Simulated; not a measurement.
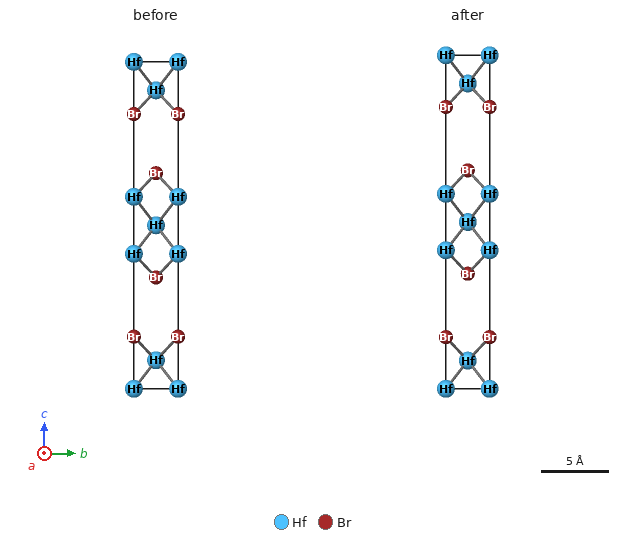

The structure of crystalline Hf$_{3}$Br$_{2}$ (a generated structure, set up in I4/mmm) before (left) and after (right) a relaxation, at one scale.

The picture is a ball-and-stick view of the conventional cell (2 times the calculation's cell), seen along the a axis. Lengths and directions refer to the drawn axes.

Theory: DFT PBE, scalar-relativistic, plane waves, PAW.

Input file:
```yaml
crystal:
  lattice:
    - [-1.66880692, 1.66880692, 12.3577411266]
    - [1.66880692, -1.66880692, 12.3577411266]
    - [1.66880692, 1.66880692, -12.3577411266]
  atoms:
    - { symbol: Hf, position: [0.0, 0.0, 0.0] }
    - { symbol: Hf, position: [0.4128080801, 0.4128080801, 0.0] }
    - { symbol: Hf, position: [0.5871919199, 0.5871919199, 0.0] }
    - { symbol: Br, position: [0.1594905302, 0.1594905302, 0.0] }
    - { symbol: Br, position: [0.8405094698, 0.8405094698, 0.0] }
basis:
  ecutwfc: 420
kpoints:
  mp_grid: { grid: [16, 16, 16] }
hamiltonian:
  xc: pbe
scf:
  occupations: { method: gaussian, width: 0.1 }
output:
  forces: true
  stress: true
  eigenvalues: true
relax:
  adjacent_minimum: "off"
  f_tol: 0.01
  max_steps: 30
  cell: { stress_tol: 0.1, fix: [volume] }
```

Run as
```bash
dft run input.yaml --threads 1 --pin off --max-ram 2560MiB --backend cpu --events-out ev --progress --plain --runs-dir out
```

Summarise the run.

Answer. The run was cut off at its time limit before the relaxation converged, so the last structure is only a point on the way. The energy falls by 5.3 meV per atom in 2 accepted moves (3 points after the start). The largest force component goes from 0.15 to 0.018 eV/Å. Pressure: −2.10 GPa at the start and −0.01 GPa at the end. The line search rejected the trial step at point 1 of the run, counted from 0. The largest moves relative to the cell, 0.12 Å, are those of Br4 and Br5. Br5 goes along +c. By element the largest moves are Br 0.12 Å, Hf 0.07 Å. The drawn cell changes at constant volume: a = b 3.338 → 3.305 Å (−1.0 %), c 24.715 → 25.213 Å (+2.0 %). Near-neighbour distances that change, for instance: Hf1–Hf1 3.338 → 3.305 Å, Hf1–Hf2 3.196 → 3.164 Å, Hf2–Br5 2.960 → 2.933 Å. The space group stays I4/mmm (No. 139). Cost: 7.3 min on 1 thread of Intel(R) Xeon(R) 6975P-C (Granite Rapids), with other jobs on the host, peak memory 1.8 GiB.
